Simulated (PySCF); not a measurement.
# C4H9N (pyrrolidine) at 5 levels

We compute a comparison of 5 runs (HF/def2-SVP, PBE0/STO-3G, M06-2X/6-31+G*, PBE0/def2-SVP, wB97X/def2-SVP) of C4H9N (pyrrolidine). Input form: a Python script.

The calculation is run with PySCF 2.14.0.

**1. Starting point**

The species is C4H9N (14 atoms), meant as a singlet with charge 0. As SMILES, `C1CCNC1`. The coordinates come from a PBE0-D4/def2-TZVP relaxation. This is one conformer, not always the lowest.

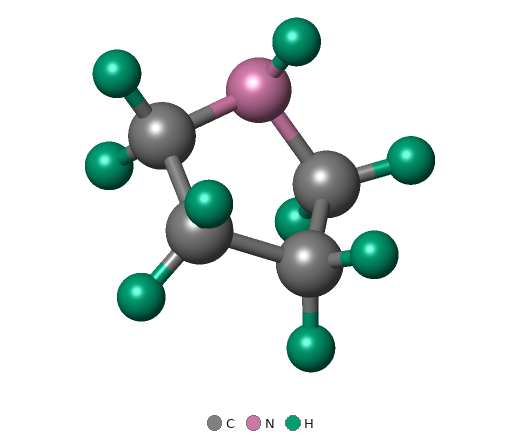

Viewed from a chosen angle; carbon grey, nitrogen pink, hydrogen teal.

**2. Energy and forces at HF/def2-SVP (run 1)**

Contents of input.py:

```python
from pyscf import gto

mol = gto.M(
    atom=[
    ('C', (-0.896720, 0.727540, 0.235160)),
    ('C', (0.029810, -0.068610, 1.175890)),
    ('C', (1.076120, -0.691140, 0.233730)),
    ('N', (0.474090, -0.744320, -1.092030)),
    ('C', (-0.310240, 0.481420, -1.167640)),
    ('H', (-1.921630, 0.353890, 0.294310)),
    ('H', (-0.929530, 1.790570, 0.482560)),
    ('H', (-0.528270, -0.849790, 1.697480)),
    ('H', (0.490260, 0.560170, 1.940710)),
    ('H', (1.962090, -0.048770, 0.180180)),
    ('H', (1.411330, -1.681070, 0.547920)),
    ('H', (-0.153090, -1.540170, -1.137100)),
    ('H', (0.363570, 1.300810, -1.441270)),
    ('H', (-1.067800, 0.409480, -1.949900)),
],
    spin=0,
    charge=0,
    max_memory=1860,
    basis='def2-svp',
    verbose=3,
)

mf = mol.RHF()
mf.conv_tol = 1e-10
mf.kernel()
if not mf.converged:
    mf = mf.newton().run(mf.mo_coeff, mf.mo_occ)

energy = mf.e_tot
print('Final energy', energy)
grad = mf.nuc_grad_method().kernel()
dip = mf.dip_moment()
pop, q = mf.mulliken_pop()
```

On the command line:

```sh
$ OMP_NUM_THREADS=1 python input.py
```

Standard output:

```text
converged SCF energy = -210.992027322436
Final energy -210.99202732243612
[... 8 lines left out ...]
Dipole moment(X, Y, Z, Debye): -0.99608, -0.01972,  0.97059
[... 130 lines left out ...]
charge of   13H =      0.03076
```

Run time: 22 s. Hardware: 1 thread of Intel Xeon at 2.70GHz, shared host; peak memory 0.29 GiB.

**3. Energy and gradient at PBE0/STO-3G (run 2)**

Contents of job.py:

```python
# C1CCNC1
import pyscf.grad
from pyscf import gto, dft

mol = gto.M(
    atom='''
C     -1.694555     1.374851     0.444388
C      0.056333    -0.129654     2.222110
C      2.033572    -1.306065     0.441686
N      0.895900    -1.406561    -2.063638
C     -0.586269     0.909752    -2.206520
H     -3.631354     0.668755     0.556165
H     -1.756557     3.383687     0.911906
H     -0.998286    -1.605870     3.207772
H      0.926457     1.058568     3.667410
H      3.707813    -0.092162     0.340491
H      2.667027    -3.176762     1.035419
H     -0.289298    -2.910499    -2.148808
H      0.687048     2.458175    -2.723606
H     -2.017850     0.773805    -3.684777
''',
    basis='sto-3g',
    unit='bohr',
    max_memory=1860,
    verbose=3,
)

mf = dft.RKS(mol, xc='pbe0')
mf.grids.level = 5
mf.conv_tol = 1e-10
mf.kernel()
if not mf.converged:
    mf = mf.newton().run(mf.mo_coeff, mf.mo_occ)

e_tot = mf.e_tot
print('Final energy', e_tot)
grad = mf.Gradients().kernel()
dip = mf.dip_moment()
pop, q = mf.mulliken_pop()
```

On the command line:

```sh
$ OMP_NUM_THREADS=1 python job.py
```

Standard output:

```text
converged SCF energy = -209.765515047808
Final energy -209.76551504780812
[... 8 lines left out ...]
Dipole moment(X, Y, Z, Debye): -1.00655, -0.05194,  0.95335
[... 49 lines left out ...]
charge of   13H =      0.08266
```

Run time: 29 s. Hardware: 1 thread of Intel Xeon at 2.70GHz, shared host; peak memory 0.41 GiB.

Runs 3 to 4 aren't shown in full; the table further down has their settings and results.

**4. Energy and gradient at wB97X/def2-SVP (run 5)**

Contents of start.xyz:

```xyz
14
C4H9N
C     -0.896720     0.727540     0.235160
C      0.029810    -0.068610     1.175890
C      1.076120    -0.691140     0.233730
N      0.474090    -0.744320    -1.092030
C     -0.310240     0.481420    -1.167640
H     -1.921630     0.353890     0.294310
H     -0.929530     1.790570     0.482560
H     -0.528270    -0.849790     1.697480
H      0.490260     0.560170     1.940710
H      1.962090    -0.048770     0.180180
H      1.411330    -1.681070     0.547920
H     -0.153090    -1.540170    -1.137100
H      0.363570     1.300810    -1.441270
H     -1.067800     0.409480    -1.949900
```

Contents of input.py:

```python
import pyscf.grad
from pyscf import gto, dft

mol = gto.M(
    atom='start.xyz',
    verbose=4,
    basis='def2-svp',
    max_memory=1860,
)

mf = dft.RKS(mol)
mf.xc = 'wb97x'
mf.grids.level = 5
mf.conv_tol = 1e-10
mf.kernel()
if not mf.converged:
    mf = mf.newton().run(mf.mo_coeff, mf.mo_occ)

etot = mf.e_tot
print('Final energy', etot)
grad = mf.Gradients().kernel()
mf.analyze()
```

On the command line:

```sh
$ OMP_NUM_THREADS=1 python input.py
```

Standard output:

```text
PySCF version 2.14.0

[... 115 lines left out ...]
MO #10  energy= -0.688206042834488 occ= 2
[... 20 lines left out ...]
MO #31  energy= 0.308531089004947  occ= 0
[... 20 lines left out ...]
MO #52  energy= 0.818940706644432  occ= 0
[... 20 lines left out ...]
MO #73  energy= 1.82088065759849   occ= 0
[... 20 lines left out ...]
MO #94  energy= 2.40581573545624   occ= 0
[... 20 lines left out ...]
MO #115 energy= 3.47625576991716   occ= 0
[... 132 lines left out ...]
Dipole moment(X, Y, Z, Debye): -0.93564, -0.08681,  0.85443
```

It took 2 min on 1 thread of Intel Xeon at 2.70GHz, shared host; peak memory 1.2 GiB.

**5. The series**

```csv
run,level,integration grid,energy (Eh),dipole moment (D),HOMO energy (eV),LUMO energy (eV),wall time
1,HF/def2-SVP,–,-210.992027,1.39,-10.13,4.51,22 s
2,PBE0/STO-3G,5,-209.765515,1.39,-3.74,9.50,29 s
3,M06-2X/6-31+G* (spherical functions),5,-212.477215,1.49,-7.95,0.67,2.2 min
4,PBE0/def2-SVP,5,-212.175205,1.23,-6.39,1.55,74 s
5,wB97X/def2-SVP,5,-212.375637,1.27,-8.85,3.69,2 min
```

**6. Outcome**

```
                       quantity          value
            run 5: total energy  -212.37564 Eh
           run 5: dipole moment         1.27 D
             run 5: HOMO energy       -8.85 eV
             run 5: LUMO energy        3.69 eV
           run 5: HOMO–LUMO gap       12.54 eV
run 5: largest force on an atom     0.316 eV/Å
```

What this shows: The dipole moment (its size) runs from 1.23 D (PBE0/def2-SVP) to 1.49 D (M06-2X/6-31+G*). The two ends differ in method and basis. The HOMO–LUMO gap runs from 7.94 eV (PBE0/def2-SVP) to 14.64 eV (HF/def2-SVP). Exact exchange widens orbital gaps. Totals of different functionals can't be ranked against each other. In run 2 the basis is minimal, so the values are rough. All runs together took 6.3 min, the longest 2.2 min.
